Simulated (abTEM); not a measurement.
# Ge seen along [110] in a scanning transmission electron microscope

Ge (space group Fd3̄m, No. 227), a = 5.658 Å. Multislice simulation (abTEM) with 100 keV electrons focused to a probe of 21 mrad half-angle, through 32 Å of crystal along [110], averaged over 2 snapshots of vibrating atoms. The potential is that of free atoms plus the change by bonding from a PBE density from GPAW (a 700 eV cutoff and 8 × 8 × 8 k-points). The annular bright-field detector collects from 10 to 21 mrad. Columns that are equal by symmetry are averaged.

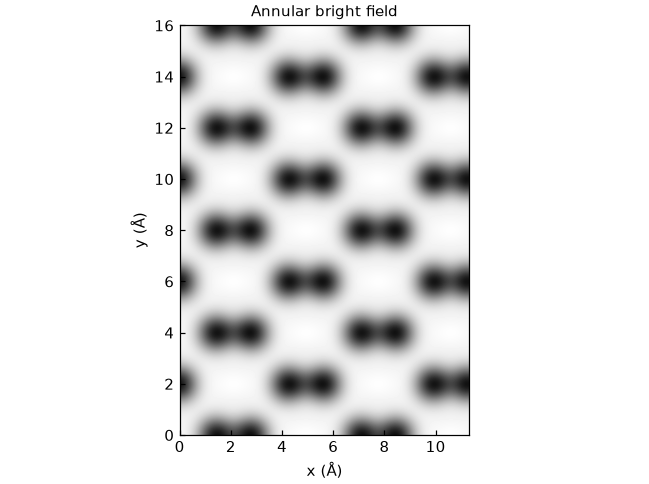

In the annular bright field atoms are dark: the Ge column lies about 42 % under the open gap.

Measured cost: 26 s on 1 thread of Arm Neoverse V2, shared host (abTEM, STEM image, Ge).
